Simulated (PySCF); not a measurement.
# Run report: C₃H₃F₂Se₂, EPR calculation

- system: C₃H₃F₂Se₂, multiplicity 2
- method: UKS B3LYP, def2-TZVP-core on Se, pcH-1 on C F H, non-relativistic, mean-field spin-orbit, GIAO (PySCF 2.14.0)

It belongs to a series of runs on one base structure; here: H removed from sp3 C.

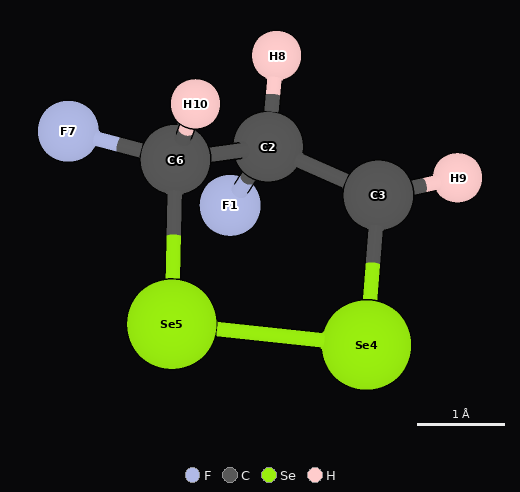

**Figure 1.** The input geometry (ball-and-stick view, seen at a tilt; atoms are numbered from 1 in the order of the input). Bond lengths as drawn: C–C 1.48 to 1.52 Å, C–F 1.35 to 1.40 Å, C–H 1.08 to 1.10 Å, C–Se 1.85 to 2.00 Å and Se–Se 2.32 Å.

Input:
```
{"job": {"kind": "epr", "basis": "pcH-1"}, "charge": 0, "multiplicity": 2}
F     -0.058438     0.656917     1.619139
C      0.027227    -0.330675     0.631679
C      1.346667    -0.319353    -0.040728
Se     1.677491     1.196149    -1.056314
Se    -0.573575     1.596654    -1.431128
C     -1.050804    -0.054320    -0.408254
F     -2.271797     0.125905     0.142394
H     -0.171352    -1.278998     1.146157
H      2.203904    -0.698068     0.492014
H     -1.120440    -0.889557    -1.117486
```

The first line tells a small driver script what to run in PySCF; the rest is the geometry in Å.

Machine: 1 CPU thread, shared host.

Command:
```bash
OMP_NUM_THREADS=1 python <driver script> task.json out
```

What the program printed:
```
UKS, coarse grid
  cycle   1  E = -5118.81882474  |g| = 2.11e+00
  cycle   2  E = -5118.64082302  |g| = 1.23e+00
  cycle   3  E = -5118.76886716  |g| = 8.06e-01
  cycle   4  E = -5118.96492277  |g| = 1.58e-01
  cycle   5  E = -5118.97370412  |g| = 7.65e-02
  cycle   6  E = -5118.97665705  |g| = 2.36e-02
  cycle   7  E = -5118.97686217  |g| = 5.01e-03
  cycle   8  E = -5118.97688334  |g| = 3.14e-03
  cycle   9  E = -5118.97688853  |g| = 1.19e-03
  cycle  10  E = -5118.97688935  |g| = 6.54e-04
UKS, final grid
  cycle   1  E = -5118.97691151  |g| = 5.34e-04
  cycle   2  E = -5118.97691120  |g| = 9.42e-04
  cycle   3  E = -5118.97691166  |g| = 1.23e-04
  cycle   4  E = -5118.97691166  |g| = 4.97e-05
  cycle   5  E = -5118.97691166  |g| = 1.88e-05
E = -5118.97691166 Eh   <S^2> = 0.7551 (exact 0.7500)
g shifts (ppm)      1          2          3
  rmc          -206       -206       -206
  gc             -8         59         48
  oz_so          90      19035      37404
  total        -112      18889      37259
hyperfine (MHz)  atom isotope    a_iso     a_fc   dipolar eigenvalues
    0   19F     168.82     168.52    -88.92    -81.91    170.83
    1   13C      11.72      11.72     -2.54     -1.86      4.40
    2   13C     153.88     151.39    -60.14    -58.75    118.89
    3  77Se     -10.64       8.11   -161.71   -129.85    291.55
    4  77Se       9.61       5.40    -27.35    -13.57     40.93
    5   13C      10.08      10.04     -1.26     -0.11      1.37
    6   19F      21.03      20.78     -7.19     -5.36     12.55
    7    1H       1.36       1.36     -5.68     -2.99      8.67
    8    1H     -29.49     -30.04    -26.51     -3.48     29.99
    9    1H      11.94      11.92     -3.36     -1.70      5.06
```

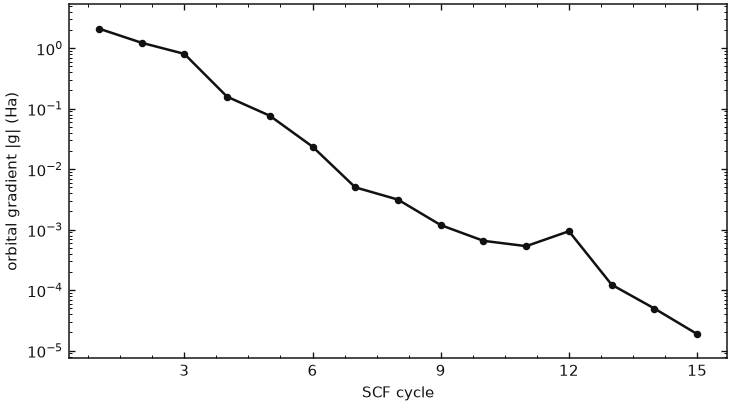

**Figure 2.** Convergence of the self-consistent field: orbital gradient |g| against the SCF cycle. All cycles printed in the log are drawn one after another.

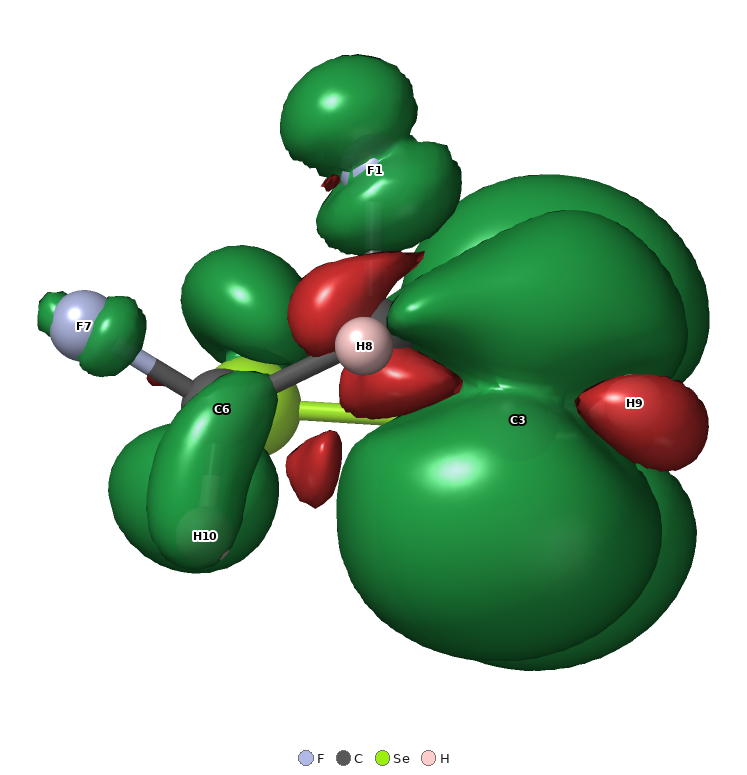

**Figure 3.** Isosurfaces of the spin density at +0.004 (green) and −0.004 e/Å³ (red), seen from the side. The unpaired spin (1 electron) lies mostly on C3 (about 0.5) and Se4 (about 0.3), in electrons by Hirshfeld's partition.

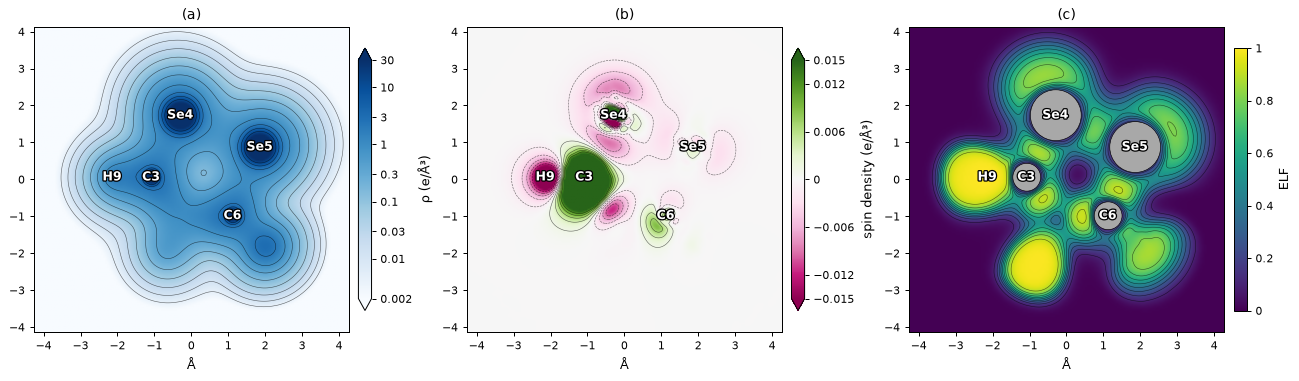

**Figure 4.** (a) total electron density; (b) spin density; (c) ELF on the plane of atoms C3, Se4 and Se5. Grey discs, where drawn, cover atomic cores. Atoms in the plane: C, Se and H. The unpaired spin (1 electron) lies mostly on C3 (about 0.5) and Se4 (about 0.3), in electrons by Hirshfeld's partition.

Results in brief:

| quantity | value |
| --- | --- |
| outcome | converged |
| total energy | −5118.976912 hartree |
| ⟨S²⟩ | 0.755 |
| isotropic g | 2.0210 |
| wall time | 5.8 min |
| peak memory | 1.2 GiB |

Hardware: one thread of Arm Neoverse V1. The machine was shared with other jobs.
